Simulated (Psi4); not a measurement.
# Single-point calculation of C₂H₅AlBN

- system: C₂H₅AlBN
- method: M06-L/heavy-aug-cc-pVDZ, RKS (Psi4 1.11)

The geometry comes from this level: PBE0-D4/def2-TZVP.

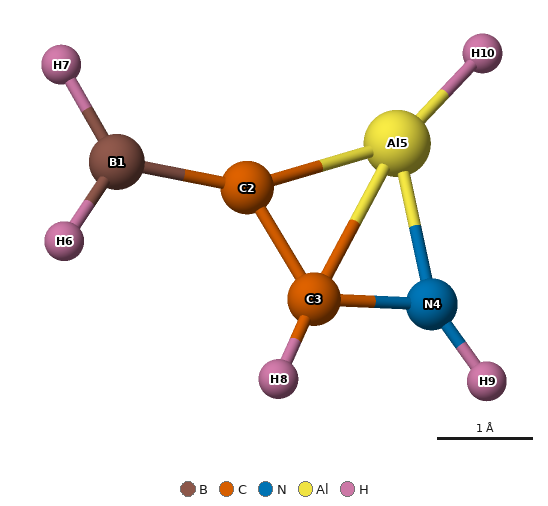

*The structure as given in the input (ball-and-stick view, seen at a tilt; atoms are numbered from 1 in the order of the input). Sticks mark near contacts.*

### Key numbers

- outcome: converged
- total energy: −401.207886 hartree
- basis functions: 144
- HOMO: −5.39 eV
- LUMO: −2.06 eV
- dipole moment: 4.04 D
- hardware: 1 thread of Intel Xeon (Sapphire Rapids), 16 GiB of memory available, shared host
- wall time: 2.3 min
- peak memory: 1.3 GiB

### The input (calc.py)
```python
import psi4

psi4.set_memory('1600 MB')
psi4.set_num_threads(1)
psi4.set_output_file('c2h5albn.out', False)

geom = psi4.geometry("""
B     -2.36782683     1.08980506    -2.68095445
C     -0.27174262     0.45882550    -0.90480087
C     -0.59526373    -0.89062792     1.32715466
N      1.55127618    -1.27273054     2.68870233
Al     3.19080256     0.50058845     0.15212295
H     -4.48942235     0.41007057    -2.19529484
H     -2.03372326     2.25897861    -4.59694777
H     -2.40562136    -1.62365269     2.00632223
H      1.49666309    -2.22874299     4.32690591
H      6.08189456     1.20092095    -0.11754096
units bohr
symmetry c1
""")

psi4.set_options({
    'basis': 'heavy-aug-cc-pVDZ',
    'puream': True,
    'scf_type': 'pk',
    'dft_radial_points': 99,
    'dft_spherical_points': 590,
})

result, w = psi4.energy("m06-l", return_wfn=True)
print(f'total energy {result:.8f} hartree = {result * 27.211386:.5f} eV')
```

Run as:
```bash
python calc.py
```

### Log
```
Psi4 1.11 release

   => Loading Basis Set <=

    Name: HEAVY-AUG-CC-PVDZ
    Role: ORBITAL
    Keyword: BASIS

         ---------------------------------------------------------
                                   SCF
                              RKS Reference
                        1 Threads,   1525 MiB Core
         ---------------------------------------------------------

  ==> Geometry <==

    Molecular point group: c1
    Full point group: C1

    Geometry (in Bohr), charge = 0, multiplicity = 1:

       Center              X                  Y                   Z               Mass
    ------------   -----------------  -----------------  -----------------  -----------------
         B           -3.231454989115     1.058724081968    -2.887368285613    11.009305360000
         C           -1.135370779115     0.427744521968    -1.111214705613    12.000000000000
         C           -1.458891889115    -0.921708898032     1.120740824387    12.000000000000
         N            0.687648020885    -1.303811518032     2.482288494387    14.003074004430
         AL           2.327174400885     0.469507471968    -0.054290885613    26.981538530000
         H           -5.353050509115     0.378989591968    -2.401708675613     1.007825032230
         H           -2.897351419115     2.227897631968    -4.803361605613     1.007825032230
         H           -3.269249519115    -1.654733668032     1.799908394387     1.007825032230
         H            0.633034930885    -2.259823968032     4.120492074387     1.007825032230
         H            5.218266400885     1.169839971968    -0.323954795613     1.007825032230

  Running in c1 symmetry.

  Rotational constants: A =      0.27148  B =      0.12300  C =      0.08465 [cm^-1]
  Rotational constants: A =   8138.66959  B =   3687.45030  C =   2537.68268 [MHz]
  Nuclear repulsion =  179.735633080289489

  Charge       = 0
  Multiplicity = 1
  Electrons    = 42
  Nalpha       = 21
  Nbeta        = 21

  ==> Algorithm <==

  SCF Algorithm Type is PK.
  DIIS enabled.
  MOM disabled.
  Fractional occupation disabled.
  Guess Type is SAD.
  Energy threshold   = 1.00e-06
  Density threshold  = 1.00e-06
  Integral threshold = 1.00e-12

  ==> Primary Basis <==

  Basis Set: HEAVY-AUG-CC-PVDZ
    Blend: HEAVY-AUG-CC-PVDZ
    Number of shells: 62
    Number of basis functions: 144
    Number of Cartesian functions: 154
    Spherical Harmonics?: true
    Max angular momentum: 2

  ==> DFT Potential <==

   => LibXC <=

    Version 7.1.2

   => Composite Functional: M06-L <=

    M06-L Meta-GGA XC Functional

    Deriv               =              1
    GGA                 =           TRUE
    Meta                =           TRUE

    Exchange Hybrid     =          FALSE
    MP2 Hybrid          =          FALSE

   => Exchange Functionals <=

    1.0000   XC_MGGA_X_M06_L

   => Correlation Functionals <=

    1.0000   XC_MGGA_C_M06_L

   => LibXC Density Thresholds  <==

    XC_MGGA_C_M06_L:  1.00E-12
    XC_MGGA_X_M06_L:  1.00E-15

   => Molecular Quadrature <=

    Radial Scheme          =       TREUTLER
    Pruning Scheme         =           NONE
    Nuclear Scheme         =       TREUTLER

    Blocking Scheme        =         OCTREE
    BS radius alpha        =              1
    Pruning alpha          =              1
    Radial Points          =             99
    Spherical Points       =            590
    Total Points           =         555966
    Total Blocks           =           3978
    Max Points             =            256
    Max Functions          =            144
    Weights Tolerance      =       1.00E-15

  ==> Integral Setup <==

  Using in-core PK algorithm.
   Calculation information:
      Number of atoms:                  10
      Number of AO shells:              62
      Number of primitives:            178
      Number of atomic orbitals:       154
      Number of basis functions:       144

      Integral cutoff                 1.00e-12
      Number of threads:                 1

  Performing in-core PK
  Using 109004040 doubles for integral storage.
  We computed 1865853 shell quartets total.
  Whereas there are 1908081 unique shell quartets.

  ==> DiskJK: Disk-Based J/K Matrices <==

    J tasked:                  Yes
    K tasked:                   No
    wK tasked:                  No
    Memory [MiB]:             1029
    Schwarz Cutoff:          1E-12

  Cached 2.1% of DFT collocation blocks in 0.098 [GiB].

  Minimum eigenvalue in the overlap matrix is 4.3635673432E-05.
  Reciprocal condition number of the overlap matrix is 4.5661031056E-06.
    Using symmetric orthogonalization.

  ==> Pre-Iterations <==

  SCF Guess: Superposition of Atomic Densities via on-the-fly atomic UHF (no occupation information).

   -------------------------
    Irrep   Nso     Nmo
   -------------------------
     A        144     144
   -------------------------
    Total     144     144
   -------------------------

  ==> Iterations <==

                        Total Energy        Delta E     RMS |[F,P]|

   @RKS iter SAD:  -400.48949532020703   -4.00489e+02   0.00000e+00
   @RKS iter   1:  -400.50631981842753   -1.68245e-02   7.57856e-03 ADIIS/DIIS
   @RKS iter   2:  -395.05637637432596    5.44994e+00   1.61700e-02 ADIIS/DIIS
   @RKS iter   3:  -401.03512016371951   -5.97874e+00   3.47640e-03 ADIIS/DIIS
   @RKS iter   4:  -401.06235506569607   -2.72349e-02   3.65322e-03 ADIIS/DIIS
   @RKS iter   5:  -401.19350614569356   -1.31151e-01   1.11948e-03 ADIIS/DIIS
   @RKS iter   6:  -401.20522239219201   -1.17162e-02   4.63494e-04 ADIIS/DIIS
   @RKS iter   7:  -401.20752254788778   -2.30016e-03   1.51333e-04 ADIIS/DIIS
   @RKS iter   8:  -401.20785782144765   -3.35274e-04   4.46902e-05 DIIS
   @RKS iter   9:  -401.20788515978973   -2.73383e-05   7.08932e-06 DIIS
   @RKS iter  10:  -401.20788589791562   -7.38126e-07   1.54841e-06 DIIS
   @RKS iter  11:  -401.20788593226524   -3.43496e-08   5.89380e-07 DIIS
  Energy and wave function converged.

  ==> Post-Iterations <==

   Electrons on quadrature grid:
      Ntotal   =   41.9999943781 ; deviation = -5.622e-06

    Orbital Energies [Eh]
    ---------------------

    Doubly Occupied:

       1A    -55.797538     2A    -14.188880     3A    -10.123254
       4A    -10.002889     5A     -6.603147     6A     -4.124932
       7A     -2.636283     8A     -2.631015     9A     -2.626731
      10A     -0.892566    11A     -0.685310    12A     -0.525233
      13A     -0.515302    14A     -0.412543    15A     -0.367610
      16A     -0.347426    17A     -0.338818    18A     -0.299217
      19A     -0.276924    20A     -0.225652    21A     -0.198229

    Virtual:

      22A     -0.075868    23A     -0.038561    24A     -0.014605
      25A     -0.006575    26A      0.007864    27A      0.011667
      28A      0.014040    29A      0.031084    30A      0.042258
      31A      0.046139    32A      0.047288    33A      0.055873
      34A      0.069684    35A      0.070501    36A      0.083096
      37A      0.089908    38A      0.099058    39A      0.124619
      40A      0.126921    41A      0.139361    42A      0.143286
      43A      0.150913    44A      0.155192    45A      0.159804
      46A      0.169670    47A      0.171096    48A      0.172883
      49A      0.182497    50A      0.186802    51A      0.205742
      52A      0.218773    53A      0.237658    54A      0.249283
      55A      0.251807    56A      0.256485    57A      0.279407
      58A      0.293660    59A      0.304366    60A      0.307489
      61A      0.320087    62A      0.349667    63A      0.357649
      64A      0.360401    65A      0.382103    66A      0.385413
      67A      0.420971    68A      0.431538    69A      0.433235
      70A      0.438847    71A      0.446728    72A      0.458129
      73A      0.464373    74A      0.475466    75A      0.507126
      76A      0.519257    77A      0.530441    78A      0.555524
      79A      0.562137    80A      0.576241    81A      0.580243
      82A      0.615271    83A      0.653022    84A      0.670681
      85A      0.679234    86A      0.693379    87A      0.709184
      88A      0.736877    89A      0.750466    90A      0.776912
      91A      0.811485    92A      0.812144    93A      0.826529
      94A      0.879452    95A      0.898233    96A      0.951468
      97A      0.963797    98A      1.006462    99A      1.076411
     100A      1.128358   101A      1.140011   102A      1.179790
     103A      1.229747   104A      1.240259   105A      1.283888
     106A      1.321503   107A      1.335748   108A      1.390306
     109A      1.426641   110A      1.440611   111A      1.491488
     112A      1.551055   113A      1.565277   114A      1.577728
     115A      1.625607   116A      1.659770   117A      1.707210
     118A      1.728908   119A      1.759793   120A      1.801446
     121A      1.827588   122A      1.853406   123A      1.881689
     124A      1.900124   125A      1.919784   126A      2.009720
     127A      2.071503   128A      2.113389   129A      2.127597
     130A      2.167349   131A      2.203216   132A      2.268816
     133A      2.309265   134A      2.341712   135A      2.355318
     136A      2.395632   137A      2.487916   138A      2.621719
     139A      2.680192   140A      2.698212   141A      2.759365
     142A      2.811662   143A      2.975528   144A      3.435827

    Final Occupation by Irrep:
              A
    DOCC [    21 ]
    NA   [    21 ]
    NB   [    21 ]

  @RKS Final Energy:  -401.20788593226524

   => Energetics <=

    Nuclear Repulsion Energy =            179.7356330802894888
    One-Electron Energy =                -906.9232873290854968
    Two-Electron Energy =                 368.3813646119564282
    DFT Exchange-Correlation Energy =     -42.4015962954257049
    Empirical Dispersion Energy =           0.0000000000000000
    VV10 Nonlocal Energy =                  0.0000000000000000
    Total Energy =                       -401.2078859322652420

Computation Completed

Properties will be evaluated at   0.000000,   0.000000,   0.000000 [a0]

Properties computed using the SCF density matrix

 Multipole Moments:

 ------------------------------------------------------------------------------------
     Multipole            Electronic (a.u.)      Nuclear  (a.u.)        Total (a.u.)
 ------------------------------------------------------------------------------------

 L = 1.  Multiply by 2.5417464519 to convert [e a0] to [Debye]
 Dipole X            :          3.3107508           -2.3243977            0.9863531
 Dipole Y            :          0.3514982           -0.8310798           -0.4795816
 Dipole Z            :          0.4703241            0.6819286            1.1522527
 Magnitude           :                                                    1.5907789

 ------------------------------------------------------------------------------------

	total time  =        138 seconds =       2.30 minutes
```

### Standard output
```
total energy -401.20788593 hartree = -10917.42265 eV
```

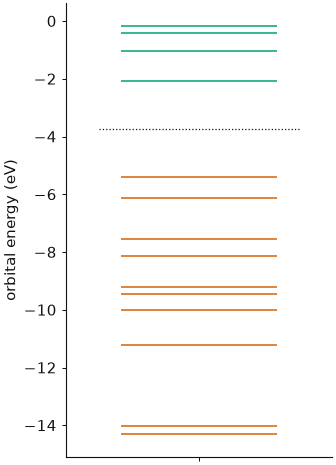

*Orbital energies near the frontier; the dotted line parts filled from empty levels, and levels within 0.02 eV of each other stand side by side.*

Highest filled −5.39 eV, lowest empty −2.06 eV, 3.33 eV apart.
